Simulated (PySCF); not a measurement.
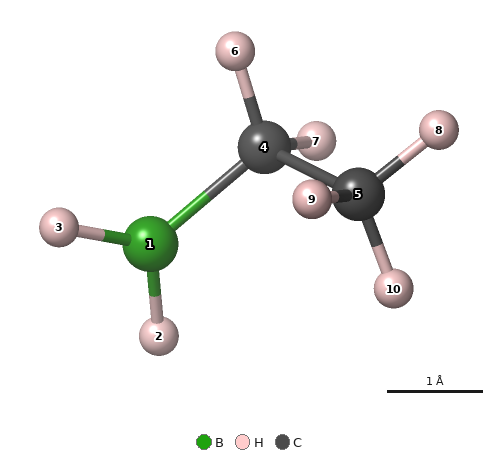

Figure 1. The structure (ball-and-stick view, seen at a tilt; atoms are numbered from 1 in the order of the input). Bond lengths as drawn: B–C 1.57 Å, B–H 1.17 Å, C–C 1.54 Å and C–H 1.09 Å.

# Polarizability calculation, with input and output: C$_{2}$H$_{7}$B

System: C$_{2}$H$_{7}$B, SMILES [H]B([H])CC.
Method: BLYP/cc-pVDZ, RKS (PySCF 2.14.0).

The geometry comes from this level: GFN2-xTB.

**Input (calc.py)**
```python
# BH2Et
import numpy
from pyscf import gto, dft
from pyscf.prop.polarizability import rks

mol = gto.M(
    atom='start.xyz',
    basis='cc-pvdz',
    verbose=3,
    max_memory=1860,
)

myscf = dft.RKS(mol)
myscf.xc = 'blyp'
myscf.grids.level = 2
myscf.conv_tol = 1e-10
myscf.kernel()
if not myscf.converged:
    myscf = myscf.newton().run(myscf.mo_coeff, myscf.mo_occ)

etot = myscf.e_tot
print(f'total energy: {etot:.8f} hartree')
pol = rks.Polarizability(myscf)
alpha = pol.polarizability()
print('isotropic polarizability %.4f bohr^3' % (numpy.trace(alpha) / 3))
alpha_w = pol.polarizability_with_freq(freq=0.0774)
```

**File start.xyz**
```
10

B      0.618890     1.165580     0.551600
H      1.788030     1.159240     0.515370
H      0.047570     2.183780     0.484540
C     -0.174350    -0.193390     0.610760
C     -0.334140    -0.718690    -0.829460
H     -1.172780    -0.090260     1.039920
H      0.349070    -0.960890     1.184490
H     -0.877930    -1.661160    -0.831080
H     -0.883130    -0.003590    -1.438210
H      0.638770    -0.880620    -1.287920
```

Run on 1 thread of Arm Neoverse V1, 24 GiB of memory available, shared host.

Launched with:
```bash
OMP_NUM_THREADS=1 python calc.py
```

**Log**
```
converged SCF energy = -105.160198416612
total energy: -105.16019842 hartree
isotropic polarizability 36.9844 bohr^3
```

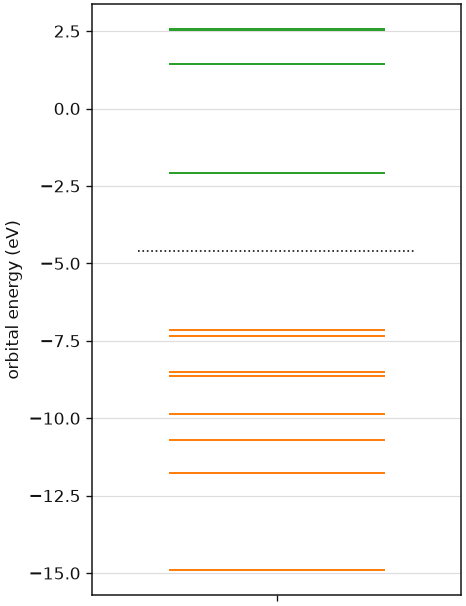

Figure 2. Orbital energies near the frontier; the dotted line parts filled from empty levels, and levels within 0.02 eV of each other stand side by side. Highest filled −7.15 eV, lowest empty −2.08 eV, 5.07 eV apart.

**Results in brief**

| quantity | value |
| --- | --- |
| outcome | converged |
| total energy | −105.160198 hartree |
| basis functions | 77 |
| HOMO | −7.15 eV |
| LUMO | −2.08 eV |
| dipole moment | 0.76 D |
| wall time | 2.2 min |
| peak memory | 0.4 GiB |
